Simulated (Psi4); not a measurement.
## CClFNOSi: single-point calculation

The run: single-point calculation of CClFNOSi, multiplicity 2. Method and program: r2SCAN/def2-SVP, UKS, dispersion D4 (Psi4 1.11).

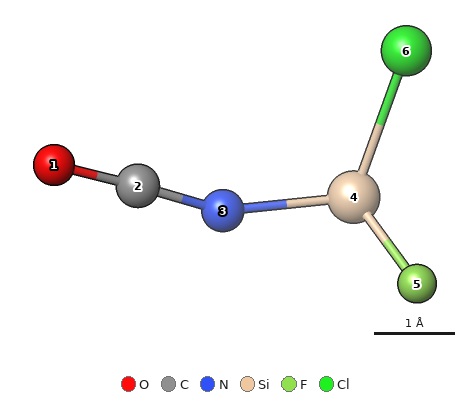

Fig. 1: The structure as given in the input (ball-and-stick view, seen on its broad side; atoms are numbered from 1 in the order of the input).

Input file (job.in):
```
memory 1600 MB

molecule molecule1 {
  0 2
  O      0.815200    -2.357500     1.658700
  C      0.512200    -1.559700     0.874600
  N      0.199300    -0.771000     0.028300
  Si    -0.274200     0.722000    -0.596700
  F      0.917700     1.292700    -1.464400
  Cl    -0.652900     2.033600     0.904000
  symmetry c1
}

set globals {
  basis     def2-SVP
  reference uks
}

energy('r2scan-d4')
```

Hardware: 1 thread of AMD EPYC (Zen 3), 176 GiB of memory available, shared host.

Command:
```bash
psi4 -i job.in -o job.out -n 1
```

What the program printed:
```
Psi4 1.11 release

   => Loading Basis Set <=

    Name: DEF2-SVP
    Role: ORBITAL
    Keyword: BASIS

   => R2SCAN-D4(BJ,EEQ)ATM: Empirical Dispersion <=

        a1 =       0.515592
        a2 =       5.773429
       alp =      16.000000
        s6 =       1.000000
        s8 =       0.601875
        s9 =       1.000000
        ga =       3.000000
        gc =       2.000000
        wf =       6.000000

         ---------------------------------------------------------
                                   SCF
                              UKS Reference
                        1 Threads,   1525 MiB Core
         ---------------------------------------------------------

  ==> Geometry <==

    Molecular point group: c1
    Full point group: C1

    Geometry (in Angstrom), charge = 0, multiplicity = 2:

       Center              X                  Y                   Z               Mass
    ------------   -----------------  -----------------  -----------------  -----------------
         O            0.743322410755    -2.750025432415     1.460873861849    15.994914619570
         C            0.440322410755    -1.952225432415     0.676773861849    12.000000000000
         N            0.127422410755    -1.163525432415    -0.169526138151    14.003074004430
         SI          -0.346077589245     0.329474567585    -0.794526138151    27.976926534650
         F            0.845822410755     0.900174567585    -1.662226138151    18.998403162730
         CL          -0.724777589245     1.641074567585     0.706173861849    34.968852682000

  Running in c1 symmetry.

  Rotational constants: A =      0.12695  B =      0.04771  C =      0.03672 [cm^-1]
  Rotational constants: A =   3805.80836  B =   1430.24719  C =   1100.94379 [MHz]
  Nuclear repulsion =  324.712087187006489

  Charge       = 0
  Multiplicity = 2
  Electrons    = 61
  Nalpha       = 31
  Nbeta        = 30

  ==> Algorithm <==

  SCF Algorithm Type is DF.
  DIIS enabled.
  MOM disabled.
  Fractional occupation disabled.
  Guess Type is SAD.
  Energy threshold   = 1.00e-06
  Density threshold  = 1.00e-06
  Integral threshold = 1.00e-12

  ==> Primary Basis <==

  Basis Set: DEF2-SVP
    Blend: DEF2-SVP
    Number of shells: 40
    Number of basis functions: 92
    Number of Cartesian functions: 98
    Spherical Harmonics?: true
    Max angular momentum: 2

  ==> DFT Potential <==

   => LibXC <=

    Version 7.1.2

   => Composite Functional: R2SCAN-D4BJEEQATM <=

    r2SCAN Meta-GGA XC Functional  (0.1021/acs.jpclett.0c02405)

    Deriv               =              1
    GGA                 =           TRUE
    Meta                =           TRUE

    Exchange Hybrid     =          FALSE
    MP2 Hybrid          =          FALSE

   => Exchange Functionals <=

    1.0000   XC_MGGA_X_R2SCAN

   => Correlation Functionals <=

    1.0000   XC_MGGA_C_R2SCAN

   => LibXC Density Thresholds  <==

    XC_MGGA_C_R2SCAN:  1.00E-15
    XC_MGGA_X_R2SCAN:  1.00E-11

   => Molecular Quadrature <=

    Radial Scheme          =       TREUTLER
    Pruning Scheme         =           NONE
    Nuclear Scheme         =       TREUTLER

    Blocking Scheme        =         OCTREE
    BS radius alpha        =              1
    Pruning alpha          =              1
    Radial Points          =             75
    Spherical Points       =            302
    Total Points           =         128582
    Total Blocks           =           1051
    Max Points             =            256
    Max Functions          =             86
    Weights Tolerance      =       1.00E-15

   => Loading Basis Set <=

    Name: (DEF2-SVP AUX)
    Role: JKFIT
    Keyword: DF_BASIS_SCF

  ==> Integral Setup <==

  DFHelper Memory: AOs need 0.037 GiB; user supplied 0.523 GiB.
  SCF_SUBTYPE=INCORE selected. In-core MEM_DF algorithm will be used.
  Using in-core AOs.

  ==> MemDFJK: Density-Fitted J/K Matrices <==

    J tasked:                   Yes
    K tasked:                    No
    wK tasked:                   No
    Memory [MiB]:               535
    Algorithm:                 Core
    Schwarz Cutoff:           1E-12
    Mask sparsity (%):       7.7741
    Fitting Condition:        1E-10

   => Auxiliary Basis Set <=

  Basis Set: (DEF2-SVP AUX)
    Blend: DEF2-UNIVERSAL-JKFIT
    Number of shells: 176
    Number of basis functions: 562
    Number of Cartesian functions: 678
    Spherical Harmonics?: true
    Max angular momentum: 4

  Cached 100.0% of DFT collocation blocks in 0.595 [GiB].

  Minimum eigenvalue in the overlap matrix is 3.0875060909E-03.
  Reciprocal condition number of the overlap matrix is 7.4565246990E-04.
    Using symmetric orthogonalization.

  ==> Pre-Iterations <==

  SCF Guess: Superposition of Atomic Densities via on-the-fly atomic UHF (no occupation information).

   -------------------------
    Irrep   Nso     Nmo
   -------------------------
     A         92      92
   -------------------------
    Total      92      92
   -------------------------

  ==> Iterations <==

                           Total Energy        Delta E     RMS |[F,P]|

   @DF-UKS iter SAD: -1016.83426000425663   -1.01683e+03   0.00000e+00
   @DF-UKS iter   1: -1016.85609490510603   -2.18349e-02   8.53996e-03 ADIIS/DIIS
   @DF-UKS iter   2: -1016.47665672293942    3.79438e-01   1.28369e-02 ADIIS/DIIS
   @DF-UKS iter   3: -1017.08760813350693   -6.10951e-01   2.09578e-03 ADIIS/DIIS
   @DF-UKS iter   4: -1017.09496777930963   -7.35965e-03   1.65567e-03 ADIIS/DIIS
   @DF-UKS iter   5: -1017.10449451706245   -9.52674e-03   4.28631e-04 ADIIS/DIIS
   @DF-UKS iter   6: -1017.10511439473521   -6.19878e-04   1.09482e-04 ADIIS/DIIS
   @DF-UKS iter   7: -1017.10517000749383   -5.56128e-05   2.55416e-05 DIIS
   @DF-UKS iter   8: -1017.10517285163826   -2.84414e-06   1.05601e-05 DIIS
   @DF-UKS iter   9: -1017.10517316830499   -3.16667e-07   5.09434e-06 DIIS
   @DF-UKS iter  10: -1017.10517325338765   -8.50827e-08   1.04677e-06 DIIS
   @DF-UKS iter  11: -1017.10517325855631   -5.16866e-09   4.83117e-07 DIIS
  Energy and wave function converged.

  ==> Post-Iterations <==

   Electrons on quadrature grid:
      Nalpha   =   31.0000013563 ; deviation = 1.356e-06
      Nbeta    =   30.0000006940 ; deviation = 6.940e-07
      Ntotal   =   61.0000020504 ; deviation = 2.050e-06

   @Spin Contamination Metric:   1.999145290E-03
   @S^2 Expected:                7.500000000E-01
   @S^2 Observed:                7.519991453E-01
   @S   Expected:                5.000000000E-01
   @S   Observed:                5.000000000E-01

    Orbital Energies [Eh]
    ---------------------

    Alpha Occupied:

       1A   -101.187927     2A    -65.931878     3A    -24.512335
       4A    -19.034449     5A    -14.213006     6A    -10.211338
       7A     -9.389300     8A     -7.138014     9A     -7.131250
      10A     -7.130803    11A     -5.313244    12A     -3.659485
      13A     -3.659136    14A     -3.658072    15A     -1.156660
      16A     -1.087449    17A     -0.921692    18A     -0.815346
      19A     -0.611478    20A     -0.497747    21A     -0.481929
      22A     -0.462149    23A     -0.461476    24A     -0.438541
      25A     -0.427095    26A     -0.400921    27A     -0.345245
      28A     -0.333926    29A     -0.312898    30A     -0.304778
      31A     -0.227281

    Alpha Virtual:

      32A     -0.030915    33A     -0.019499    34A      0.037119
      35A      0.060218    36A      0.071596    37A      0.125235
      38A      0.146952    39A      0.297546    40A      0.332746
      41A      0.365993    42A      0.384159    43A      0.420140
      44A      0.432835    45A      0.438444    46A      0.467344
      47A      0.502444    48A      0.561623    49A      0.589518
      50A      0.638198    51A      0.708271    52A      0.730365
      53A      0.748220    54A      0.765550    55A      0.780136
      56A      0.838787    57A      0.865266    58A      0.912252
      59A      0.929866    60A      0.951811    61A      0.958559
      62A      1.003641    63A      1.082239    64A      1.089207
      65A      1.103982    66A      1.219387    67A      1.243573
      68A      1.249230    69A      1.270200    70A      1.355254
      71A      1.521885    72A      1.525130    73A      1.549509
      74A      1.582268    75A      1.662346    76A      1.708707
      77A      2.184837    78A      2.196431    79A      2.516114
      80A      2.587631    81A      2.624588    82A      2.627601
      83A      2.756242    84A      3.031125    85A      3.033759
      86A      3.117598    87A      3.137221    88A      3.348975
      89A      3.440163    90A      3.476352    91A      3.550535
      92A      3.831284

    Beta Occupied:

       1A   -101.186788     2A    -65.928473     3A    -24.509365
       4A    -19.034127     5A    -14.211026     6A    -10.210800
       7A     -9.388665     8A     -7.136102     9A     -7.130211
      10A     -7.130032    11A     -5.309959    12A     -3.655738
      13A     -3.654958    14A     -3.651378    15A     -1.151669
      16A     -1.086862    17A     -0.919249    18A     -0.809812
      19A     -0.602918    20A     -0.491849    21A     -0.479590
      22A     -0.460522    23A     -0.458174    24A     -0.433642
      25A     -0.417478    26A     -0.395998    27A     -0.338562
      28A     -0.330331    29A     -0.309108    30A     -0.302799

    Beta Virtual:

      31A     -0.125217    32A     -0.020937    33A     -0.009044
      34A      0.055986    35A      0.084509    36A      0.092144
      37A      0.137499    38A      0.161527    39A      0.313171
      40A      0.366867    41A      0.386087    42A      0.408443
      43A      0.430083    44A      0.449891    45A      0.455358
      46A      0.471474    47A      0.523424    48A      0.577297
      49A      0.616150    50A      0.648030    51A      0.714685
      52A      0.736839    53A      0.757266    54A      0.770785
      55A      0.791798    56A      0.847810    57A      0.872346
      58A      0.920013    59A      0.939205    60A      0.956778
      61A      0.968061    62A      1.009008    63A      1.087476
      64A      1.093232    65A      1.108055    66A      1.224648
      67A      1.249289    68A      1.258007    69A      1.275914
      70A      1.363373    71A      1.524316    72A      1.527346
      73A      1.553724    74A      1.584352    75A      1.666148
      76A      1.714635    77A      2.190501    78A      2.201912
      79A      2.522089    80A      2.592325    81A      2.625908
      82A      2.629230    83A      2.760721    84A      3.036534
      85A      3.039162    86A      3.127781    87A      3.144200
      88A      3.353851    89A      3.443301    90A      3.479528
      91A      3.559808    92A      3.833203

    Final Occupation by Irrep:
              A
    DOCC [    30 ]
    SOCC [     1 ]
    NA   [    31 ]
    NB   [    30 ]

  @DF-UKS Final Energy: -1017.10517325855631

   => Energetics <=

    Nuclear Repulsion Energy =            324.7120871870064889
    One-Electron Energy =               -2049.5976185976624038
    Two-Electron Energy =                 788.2493806473846689
    DFT Exchange-Correlation Energy =     -80.4674347209238618
    Empirical Dispersion Energy =          -0.0015877743612368
    VV10 Nonlocal Energy =                  0.0000000000000000
    Total Energy =                      -1017.1051732585563059

  UHF NO Occupations:
  HONO-2 :   29  A 1.9998541
  HONO-1 :   30  A 1.9993717
  HONO-0 :   31  A 1.0000000
  LUNO+0 :   32  A 0.0006283
  LUNO+1 :   33  A 0.0001459
  LUNO+2 :   34  A 0.0001279
  LUNO+3 :   35  A 0.0000324

Computation Completed

Properties will be evaluated at   0.000000,   0.000000,   0.000000 [a0]

Properties computed using the SCF density matrix

 Multipole Moments:

 ------------------------------------------------------------------------------------
     Multipole            Electronic (a.u.)      Nuclear  (a.u.)        Total (a.u.)
 ------------------------------------------------------------------------------------

 L = 1.  Multiply by 2.5417464519 to convert [e a0] to [Debye]
 Dipole X            :         -0.1931719           -0.1387682           -0.3319400
 Dipole Y            :          2.3343726           -2.3541289           -0.0197564
 Dipole Z            :         -1.1057452            0.9118034           -0.1939418
 Magnitude           :                                                    0.3849518

 ------------------------------------------------------------------------------------

	total time  =         30 seconds =       0.50 minutes

    Psi4 run time: 0:00:29.76
```

Results in brief:

```json
{"quantity": "outcome", "value": "converged"}
{"quantity": "total energy", "value": "−1017.105173 hartree"}
{"quantity": "dispersion energy", "value": "−0.001588 hartree"}
{"quantity": "basis functions", "value": "92"}
{"quantity": "⟨S²⟩", "value": "0.752"}
{"quantity": "dipole moment", "value": "0.98 D"}
{"quantity": "wall time", "value": "32 s"}
{"quantity": "peak memory", "value": "0.85 GiB"}
```
